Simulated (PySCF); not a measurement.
**H2Se2 at 6 levels**

We compute a comparison of 6 runs (B2PLYP/STO-3G, M06-2X/STO-3G, SVWN5/STO-3G, NEVPT2(2,2)/STO-3G, QCISD(T)/STO-3G, CCSD(T)/STO-3G) of H2Se2. 

The results are computed with PySCF 2.14.0.

4 further runs of the same task are left out: 4 set aside as unsound or not needed.

## Step 1: The system as given

H2Se2: 4 atoms, total charge 0, spin state singlet. One bond was lengthened or shortened from a relaxed shape.

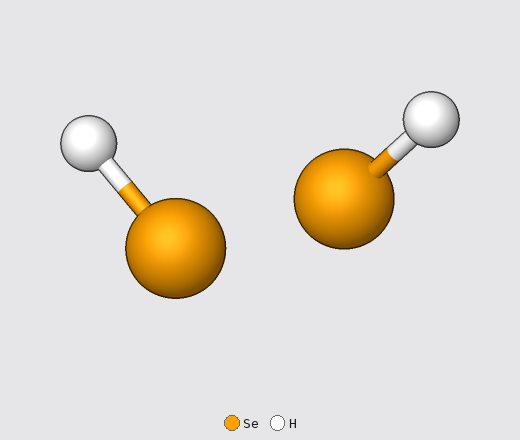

The structure, seen from a chosen angle (selenium orange, hydrogen white).

## Step 2: A single-point energy at B2PLYP/STO-3G (run 1)

File run.py:

```python
from pyscf import gto, dft, mp

molecule = gto.Mole()
molecule.atom = '''
Se    -1.413714    -0.318356    -0.831876
Se     1.180770    -0.391040     0.023760
H     -1.540524     1.130154    -0.933196
H      0.908650    -0.396530     1.456110
'''
molecule.charge = 0
molecule.verbose = 3
molecule.max_memory = 1860
molecule.spin = 0
molecule.basis = 'sto-3g'
molecule.build()

mf = dft.RKS(molecule, xc='0.53*HF + 0.47*B88, 0.73*LYP')
mf.grids.level = 5
mf.conv_tol = 1e-10
mf.kernel()
if not mf.converged:
    mf = mf.newton().run(mf.mo_coeff, mf.mo_occ)

pt = mp.MP2(mf, frozen=18).run()
etot = mf.e_tot + 0.27 * pt.e_corr
print('PT2 part  %.8f' % (0.27 * pt.e_corr))
print('E = %.10f Eh' % etot)
```

The run is started by

```bash
$ OMP_NUM_THREADS=1 python run.py
```

The program printed:

```text
converged SCF energy = -4750.24291307913
E(RMP2) = -4750.31101074063  E_corr = -0.068097661499603
E(SCS-RMP2) = -4750.32345770847  E_corr = -0.0805446293363033
PT2 part  -0.01838637
E = -4750.2612994477 Eh
```

Run time: 1.9 s. Hardware: 1 thread of AMD EPYC 9R45 (Zen 5), shared host; peak memory 0.27 GiB.

## Step 3: A single-point energy at M06-2X/STO-3G (run 2)

File input.py:

```python
from pyscf import gto, dft

mol = gto.Mole()
mol.atom = '''
Se      -1.413714      -0.318356      -0.831876
Se       1.180770      -0.391040       0.023760
H       -1.540524       1.130154      -0.933196
H        0.908650      -0.396530       1.456110
'''
mol.basis = 'sto-3g'
mol.max_memory = 1860
mol.verbose = 4
mol.spin = 0
mol.build()

calc0 = dft.RKS(mol)
calc0.xc = 'm06-2x'
calc0.grids.level = 5
calc0.conv_tol = 1e-10
calc0.kernel()
if not calc0.converged:
    calc0 = calc0.newton().run(calc0.mo_coeff, calc0.mo_occ)

energy = calc0.e_tot
print(f'total energy: {energy:.8f} hartree')
```

The run is started by

```bash
$ OMP_NUM_THREADS=1 python input.py
```

The program printed:

```text
PySCF version 2.14.0

[... 71 lines left out ...]
converged SCF energy = -4750.93292312059
total energy: -4750.93292312 hartree
```

Wall time 2.6 s (1 thread of AMD EPYC 9R45 (Zen 5), shared host); peak memory 0.28 GiB.

Runs 3 to 4 aren't shown in full; the table further down has their settings and results.

## Step 4: A single-point energy at QCISD(T)/STO-3G (run 5)

File geometry.xyz:

```xyz
4

Se    -1.413714    -0.318356    -0.831876
Se     1.180770    -0.391040     0.023760
H     -1.540524     1.130154    -0.933196
H      0.908650    -0.396530     1.456110
```

File calc.py:

```python
from pyscf import gto, scf, cc

system = gto.M(
    atom='geometry.xyz',
    max_memory=1860,
    verbose=3,
    basis='sto-3g',
    charge=0,
)

myscf = scf.RHF(system)
myscf.conv_tol = 1e-10
myscf.kernel()
if not myscf.converged:
    myscf = myscf.newton().run(myscf.mo_coeff, myscf.mo_occ)

mycc = cc.QCISD(myscf, frozen=18)
mycc.kernel()
e_t = mycc.qcisd_t()
e_tot = mycc.e_tot + e_t
print(f'total energy: {e_tot:.8f} hartree')
```

The run is started by

```bash
$ OMP_NUM_THREADS=1 python calc.py
```

The program printed:

```text
converged SCF energy = -4748.23018227271
E(QCISD) = -4748.307751860911  E_corr = -0.07756958820525674
QCISD(T) correction = -0.000212748534053682
total energy: -4748.30796461 hartree
```

Wall time 0.42 s (1 thread of AMD EPYC 9R45 (Zen 5), shared host); peak memory 0.11 GiB.

## Step 5: A single-point energy at CCSD(T)/STO-3G (run 6)

File input.py:

```python
from pyscf import gto, scf, cc

mol = gto.M(
    atom='''
Se      -1.413714      -0.318356      -0.831876
Se       1.180770      -0.391040       0.023760
H       -1.540524       1.130154      -0.933196
H        0.908650      -0.396530       1.456110
''',
    spin=0,
    basis='sto-3g',
    verbose=3,
    charge=0,
    max_memory=1860,
)

calc0 = scf.RHF(mol)
calc0.conv_tol = 1e-10
calc0.kernel()
if not calc0.converged:
    calc0 = calc0.newton().run(calc0.mo_coeff, calc0.mo_occ)

mycc = cc.CCSD(calc0, frozen=18)
mycc.kernel()
e_t = mycc.ccsd_t()
energy = mycc.e_tot + e_t
print('E = %.10f Eh' % energy)
```

The run is started by

```bash
$ OMP_NUM_THREADS=1 python input.py
```

The program printed:

```text
converged SCF energy = -4748.23018227271
E(CCSD) = -4748.307739375756  E_corr = -0.07755710305014271
CCSD(T) correction = -0.00022015789245213
E = -4748.3079595336 Eh
```

It took 0.44 s on 1 thread of AMD EPYC 9R45 (Zen 5), shared host; peak memory 0.11 GiB.

## Step 6: Overview of the runs

```
run               level  frozen core orbitals  integration grid   energy (Eh)  dipole moment (D) of the reference  HOMO energy (eV)  LUMO energy (eV)  wall time
  1       B2PLYP/STO-3G                    18                 5  -4750.261299                                1.56             -5.70              1.04      1.9 s
  2       M06-2X/STO-3G                     –                 5  -4750.932923                                1.57             -5.76              0.45      2.6 s
  3        SVWN5/STO-3G                     –                 5  -4743.632860                                1.72             -3.09             -1.20      1.1 s
  4  NEVPT2(2,2)/STO-3G                     –                 –  -4748.293386                                1.63             -7.63              3.34     0.56 s
  5     QCISD(T)/STO-3G                    18                 –  -4748.307965                                1.63             -7.63              3.34     0.42 s
  6      CCSD(T)/STO-3G                    18                 –  -4748.307960                                1.63             -7.63              3.34     0.44 s
```

## Step 7: Outcome

| quantity | value |
| --- | --- |
| run 6: total energy | -4748.30796 Eh |
| run 6: dipole moment (Hartree–Fock density) | 1.63 D |
| run 6: HOMO energy (Hartree–Fock orbitals) | -7.63 eV |
| run 6: LUMO energy (Hartree–Fock orbitals) | 3.34 eV |
| run 6: HOMO–LUMO gap (Hartree–Fock orbitals) | 10.96 eV |
| run 6: correlation energy (18 core orbitals frozen) | -77.8 mEh |
| run 6: (T) correction | -0.22 mEh |
| run 6: T1 diagnostic | 0.006 |

**Reading.** Over runs 1, 2, 3 the dipole moment (its size) runs from 1.56 D (B2PLYP/STO-3G) to 1.72 D (SVWN5/STO-3G). A double hybrid's value is that of its SCF part. Over runs 1, 2, 3 the HOMO–LUMO gap runs from 1.89 eV (SVWN5/STO-3G) to 6.73 eV (B2PLYP/STO-3G). Totals of different functionals can't be ranked against each other. In runs 1, 2, 3, 4, 5, 6 the basis is minimal, so the values are rough. All runs together took 7 s, the longest 2.6 s.
